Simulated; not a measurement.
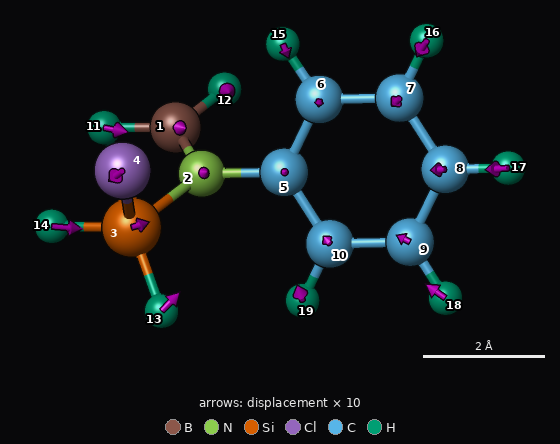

This is a relaxation of C6H9BClNSi. The starting structure is drawn; purple arrows show the displacements, 10 times their true length. The two geometries are superimposed by the best rigid fit.

Style: ball-and-stick. Shown at a tilt.

The start comes from PBE-D4/def2-SVP.

Computed with RKS PBE0-D4/def2-TZVP. (force threshold 0.005 eV/Å; at most 150 steps)

Q: What happened in the run?

A: The largest move after the best rigid fit is that of H14, 0.055 Å. By element the largest moves are H 0.055 Å, Cl 0.046 Å, B 0.035 Å, Si 0.034 Å, C 0.031 Å, N 0.022 Å. Among the contacts that change: N2–Si3 1.779 → 1.743 Å, Si3–Cl4 2.080 → 2.052 Å, B1–H11 1.216 → 1.196 Å, Si3–H13 1.497 → 1.478 Å. The energy falls by 2.68 kcal/mol in 12 accepted moves (13 points after the start). The largest force component goes from 0.52 to 0.0013 eV/Å. The line search rejected the trial step at point 12 of the run, counted from 0. The forces were under the threshold at step 8 (counted from 0), but the run went on from there. The run took about 29 s of wall time on a shared GPU.

Hardware: one NVIDIA H100 GPU, with 4 threads of AMD EPYC 7R13. The host and GPU were shared, and the program was a development build.
